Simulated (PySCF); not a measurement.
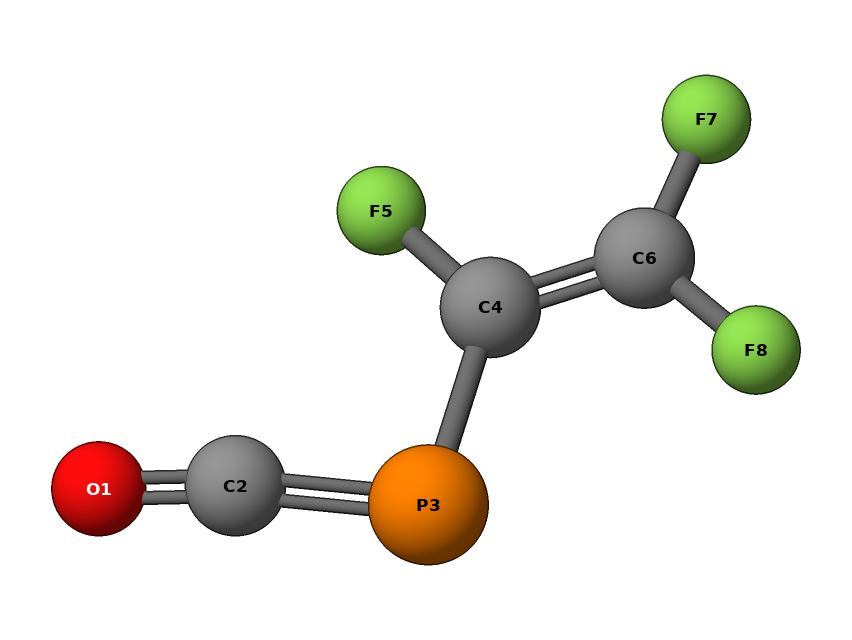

The questions are on Mulliken charges. The geometry was computed by an optimisation with GFN2-xTB. No frequency run is at hand to confirm it as a minimum. Level of theory: PBE0/pcSseg-1, gas phase (PySCF 2.14.0).

List the Mulliken charges.

```csv
atom,value (e)
O1,−0.19
C2,0.12
P3,0.32
C4,−0.12
F5,−0.25
C6,0.59
F7,−0.22
F8,−0.24
```

Mulliken values depend strongly on the basis set and can even reverse the polarity of a bond. The geometry is semi-empirical. Around P such bond lengths and angles can be off by a tenth of an ångström or more and by several degrees, and values that hang on the shape move with them.

The PBE0/pcSseg-1 NMR shielding run behind this (8 atoms in its input) took 44 s (wall time) on one thread (processor not recorded).
